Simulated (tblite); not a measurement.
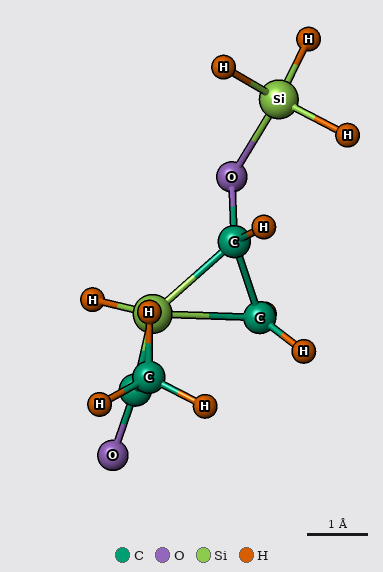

Starting structure of C₄H₁₀O₂Si₂. Style: ball-and-stick. Shown from a free direction.

Method: tblite 0.8.0, GFN2-xTB geometry optimisation, gas phase.

```xyz
18

C    -2.6073    0.8337    0.9273
C    -2.4062   -0.0640   -0.2305
O    -3.3433   -0.7414   -0.6452
Si   -0.8025   -0.2716   -1.0860
C     0.2214   -1.6449   -0.2606
C     0.8049   -0.2327   -0.1954
O     1.9708   -0.1470   -1.0003
Si    3.1390    0.6761   -0.0406
H    -1.7962    1.6095    0.9733
H    -2.6610    0.2598    1.8876
H    -3.5814    1.3912    0.8391
H    -0.7529   -0.2269   -2.5434
H    -0.0787   -2.0035    0.7408
H     0.6766   -2.3301   -0.9892
H     0.9229    0.2355    0.7991
H     4.5101    0.4230   -0.4679
H     2.8017    2.0905   -0.0556
H     2.9735    0.1492    1.3357
```

What does the optimiser find from here?

Answer. The largest move after the best rigid fit is that of O3, 2.07 Å. By element the largest moves are O 2.07 Å, H 1.47 Å, C 0.69 Å, Si 0.34 Å. Among the contacts that change: O7–Si8 1.721 → 1.619 Å, Si4–C6 1.838 → 1.912 Å, C2–Si4 1.829 → 1.896 Å, C6–O7 1.419 → 1.380 Å. Bond angles that change, for instance: C6–O7–Si8 105.7° → 130.5°, O7–Si8–H16 113.1° → 99.1°, H13–C5–H14 120.7° → 112.0°. Among other motions, torsion angles change about C6–O7 by about 60°, C2–Si4 by about 60°, C1–C2 by about 35°. The energy falls by 98.8 kJ/mol in 223 geometry steps. Cost: 2 s on 1 thread of Arm Neoverse V1, with other jobs on the host.

The structure at the end:

```xyz
18

C    -2.6954    0.4256    0.9687
C    -2.2395    0.5667   -0.4589
O    -2.8804    1.1711   -1.2914
Si   -0.6064   -0.2404   -0.9856
C     0.0412   -1.7296   -0.0086
C     0.7996   -0.4478    0.2930
O     2.1063   -0.4080   -0.1482
Si    3.1146    0.8441   -0.3388
H    -1.8994    0.7291    1.6450
H    -2.9188   -0.6221    1.1618
H    -3.5860    1.0242    1.1467
H    -0.2412   -0.1019   -2.3806
H    -0.5094   -2.1658    0.8131
H     0.6220   -2.4672   -0.5429
H     0.6957   -0.0515    1.3014
H     4.2642    0.1354   -0.8746
H     2.5462    1.8384   -1.2543
H     3.3781    1.5063    0.9425
```

The end point in the same view:

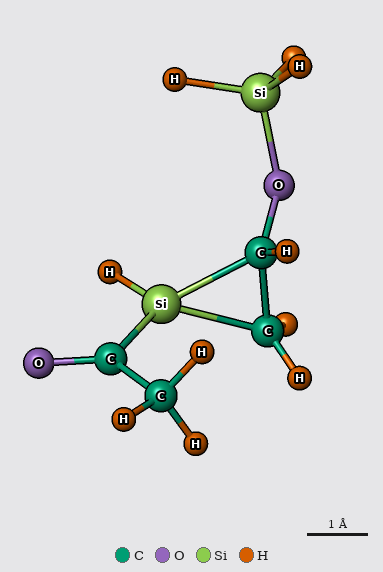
